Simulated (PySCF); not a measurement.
Consider C₄H₈N₂PSi (doublet).

```yaml
atoms:
  - { symbol: C, position_ang: [2.9974, 1.0324, -0.7502] }
  - { symbol: N, position_ang: [1.9872, 0.8946, -0.0850] }
  - { symbol: C, position_ang: [0.9819, 0.2014, 0.3691] }
  - { symbol: C, position_ang: [0.7188, -0.2844, 1.6218] }
  - { symbol: C, position_ang: [-0.6525, -0.8851, 1.5440] }
  - { symbol: Si, position_ang: [-0.7660, -0.3019, -0.2893] }
  - { symbol: N, position_ang: [-0.9564, -1.5530, -1.4532] }
  - { symbol: P, position_ang: [-2.2470, 1.2789, -0.8908] }
  - { symbol: H, position_ang: [3.4574, 1.9930, -0.9289] }
  - { symbol: H, position_ang: [1.3510, -0.2594, 2.4918] }
  - { symbol: H, position_ang: [-1.3574, -0.4556, 2.2569] }
  - { symbol: H, position_ang: [-0.6609, -1.9640, 1.6972] }
  - { symbol: H, position_ang: [-1.2523, -1.3349, -2.3896] }
  - { symbol: H, position_ang: [-0.3681, -2.3692, -1.4354] }
  - { symbol: H, position_ang: [-1.4038, 1.8307, -1.8414] }
  - { symbol: H, position_ang: [-1.8369, 2.1853, 0.0716] }
```

Geometry: GFN2-xTB.

These are results of UKS B3LYP, pcH-1 on C H N P Si, non-relativistic, mean-field spin-orbit, GIAO (PySCF), not measurements.

> What will maps of the electron density, electron localisation function and spin density show?

C–C (1.37 Å): ρ is about 2.1 e/Å³ halfway; the ELF peaks at about 0.90 between the atoms; localised, covalent bonding.
C–Si (1.93 Å): ρ is about 0.88 e/Å³ halfway; the ELF peaks at about 0.95 between the atoms; a shared electron pair.
The unpaired spin (1 electron) lies mostly on C1 (about 0.5), C4 (about 0.2), N2 (about 0.2) and H9 (about 0.1), in electrons by Hirshfeld's partition.

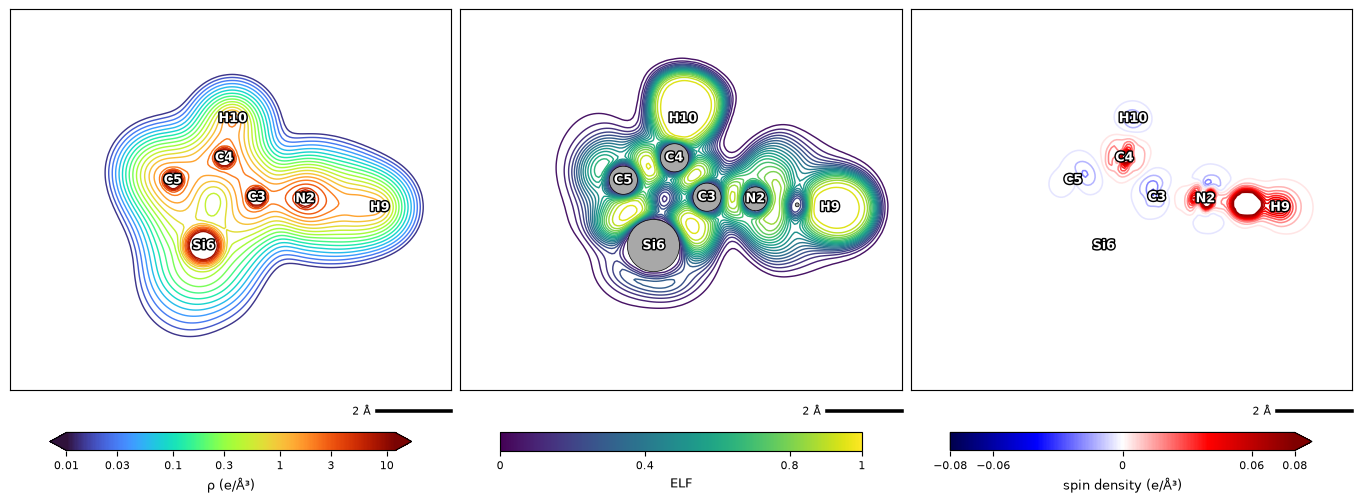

Computed electron density, electron localisation function and spin density on the plane of atoms C3, Si6 and C5, in this order. Grey discs cover the atomic cores in the ELF map. 

Run time: the PySCF run behind this (16 atoms in its input) took 1.9 min of wall time on one thread of Arm Neoverse V2, with a peak memory of 0.97 GiB. The host was shared with other jobs.
